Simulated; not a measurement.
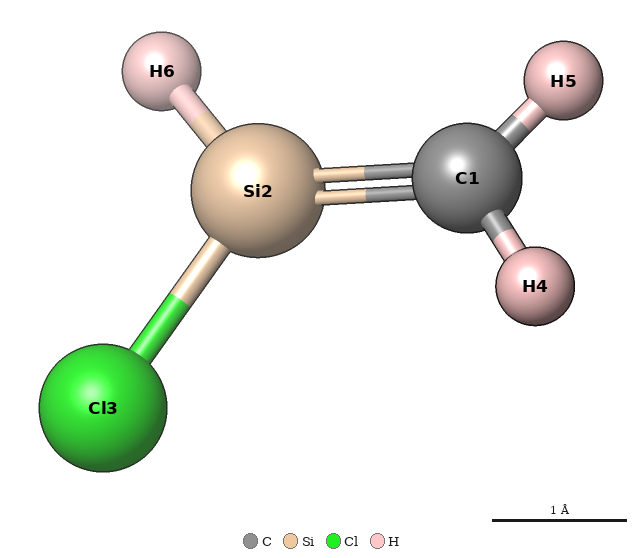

Simulated data, not a measurement (program: the program).

Orthographic view. Atoms fade into the background with distance from the viewer. Geometry: atoms displaced at random (about 0.05 Å) from a stationary point of GFN2-xTB.

Write a MOL file (V2000) with the atoms in numerical order, bonds sorted by atom number with the orders drawn, and coordinates in the frame of the picture: x right, y up, z towards the viewer, origin at the mean position.

```
CH3ClSi
                    3D

  6  5  0  0  0  0  0  0  0  0999 V2000
    0.8900    0.1800    0.4300 C   0  0  0  0  0  0  0  0  0  0  0  0
   -0.6800    0.0900   -0.3300 Si  0  0  0  0  0  4  0  0  0  0  0  0
   -1.8400   -1.5500   -0.1200 Cl  0  0  0  0  0  0  0  0  0  0  0  0
    1.4100   -0.6300    0.9400 H   0  0  0  0  0  0  0  0  0  0  0  0
    1.6200    0.9200    0.2900 H   0  0  0  0  0  0  0  0  0  0  0  0
   -1.4000    0.9900   -1.2000 H   0  0  0  0  0  0  0  0  0  0  0  0
  1  2  2  0
  1  4  1  0
  1  5  1  0
  2  3  1  0
  2  6  1  0
M  END
```

Timing: the CCSD(T)/def2-TZVPP run behind this (6 atoms in its input) took 47 s of wall time on 4 threads (processor not recorded). The program was a development build.
